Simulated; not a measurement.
**TiAlF2: a trial structure relaxed**

Aim: relax a trial structure of TiAlF2 and see where it ends.

Program: an electronic-structure code. Level of theory: DFT PBE, scalar-relativistic, plane waves, PAW. These are calculated values, not measurements.

### 1 The starting structure

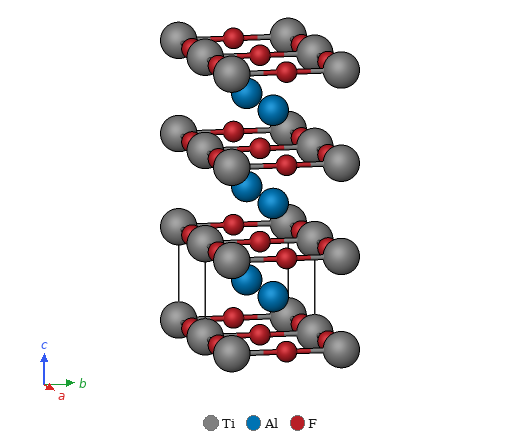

Start, viewed slightly off an axis; titanium grey, aluminium blue, fluorine red. 2×1×3 cells are drawn. Atoms on the faces are drawn again on the opposite ones.

Coordinates:

```cif
data_structure
_symmetry_space_group_name_H-M 'P4/mmm'
_symmetry_Int_Tables_number 123
_cell_length_a 3.8368
_cell_length_b 3.8368
_cell_length_c 3.2107
_cell_angle_alpha 90.000
_cell_angle_beta 90.000
_cell_angle_gamma 90.000
_cell_volume 47.27
loop_
_atom_site_label
_atom_site_type_symbol
_atom_site_symmetry_multiplicity
_atom_site_Wyckoff_symbol
_atom_site_fract_x
_atom_site_fract_y
_atom_site_fract_z
_atom_site_occupancy
Ti1 Ti 1 a 0.00000 0.00000 0.00000 1
Al1 Al 1 d 0.50000 0.50000 0.50000 1
F1 F 2 f 0.50000 0.00000 0.00000 1
```

Recipe of the guess: species swapped into a database cell of NdNiO2 (P4/mmm, No. 123), with Al on the Nd sites, Ti on the Ni sites and F on the O sites. Lengths come from tabulated atomic sizes and are only a guess.

### 2 A first look at the guess

File input.yaml:

```yaml
crystal:
  lattice:
    - [3.83683094, 0.0, 0.0]
    - [0.0, 3.83683094, 0.0]
    - [0.0, 0.0, 3.21073302]
  atoms:
    - { symbol: Ti, position: [0.0, 0.0, 0.0], spin: 1.0 }
    - { symbol: Al, position: [0.5, 0.5, 0.5] }
    - { symbol: F, position: [0.5, 0.0, 0.0] }
    - { symbol: F, position: [0.0, 0.5, 0.0] }
basis:
  ecutwfc: 420
kpoints:
  mp_grid: { grid: [4, 4, 6] }
hamiltonian:
  xc: pbe
scf:
  occupations: { method: gaussian, width: 0.1 }
  lower_state_search: "off"
output:
  forces: true
  stress: true
  eigenvalues: true
  populations: true
magnetization:
  spin_polarized: true
```

On the command line:

```bash
$ dft run input.yaml --threads 1 --pin off --max-ram 2560MiB --backend cpu --events-out ev --progress --plain --runs-dir out
```

What it wrote (excerpt; [...] marks lines left out):

```text
Warning: RAYON_NUM_THREADS=1 ignored (pool sized by the plan → 1); use --threads N
[...]
Pseudopotentials: kind: paw
Pseudopotential: Ti, paw, valence charge 12, recommended cutoff 420 eV (normal), Ti.paw
Pseudopotential: Al, paw, valence charge 3, recommended cutoff 420 eV (normal), Al.paw
Pseudopotential: F, paw, valence charge 7, recommended cutoff 420 eV (normal), F.paw
Functional definition: PBE
[...]
Crystal: 4 atoms, lattice volume = 47.266 Å³
Basis set: ecut = 420 eV, 939 PW (Γ), exchange–correlation on 54×54×48 points (8 copies of the dense FFT grid, shifted against one another)
Bands: 19, of which v1, the nominal top of the filled ones, is band 15 counted from 1 (14 counted from 0)
Symmetry: 16 space group operations
[...]
  atom   4  F      0.00000000     0.00000000     0.00000000
[...]
--- Stress (GPa, compression-positive) ---
       37.602513       0.000000       0.000000
        0.000000      37.602513       0.000000
        0.000000       0.000000      23.471463
  P = ⅓ Tr σ = 32.8922 GPa (328.922 kbar)
--- Band table (eV; the first three rows and the last of 48) ---
  k-point 0 ↑: bands = ["-46.4202", "-23.0848", "-23.0848", "-22.1837", "-16.3718", "-15.9747", "1.8539", "1.8539", "2.8427", "3.2698", "3.2698", "3.4994", "5.4169", "10.7252", "10.7756", "12.1162", "12.1162", "13.3533", "15.2985"]
[...]
--- Löwdin populations: 4 sites ---
  site symbol       q [e]    m [muB]
     0     Ti     11.2463     0.2991
     1     Al      2.9155    -0.0054
     2      F      7.3458     0.0039
     3      F      7.3458     0.0039
  spilling = 0.005055 (of n_electrons = 29.000000)
```

It took 3.5 s on 1 thread of INTEL XEON PLATINUM 8581C at 2.30GHz (Emerald Rapids), shared host; peak memory 0.39 GiB.

By site:

| atom | moment in the atom's sphere (μB) | Löwdin electrons |
| --- | --- | --- |
| Ti1 | 0.18 | 11.25 |
| Al2 | 0.00 | 2.92 |
| F3 | 0.01 | 7.35 |
| F4 | 0.01 | 7.35 |

From the probe: pressure 32.9 GPa, largest force 0.00 eV/Å, gap on this mesh none (metal). A cheap, loose relaxation comes first.

[end of part 1 of 4]
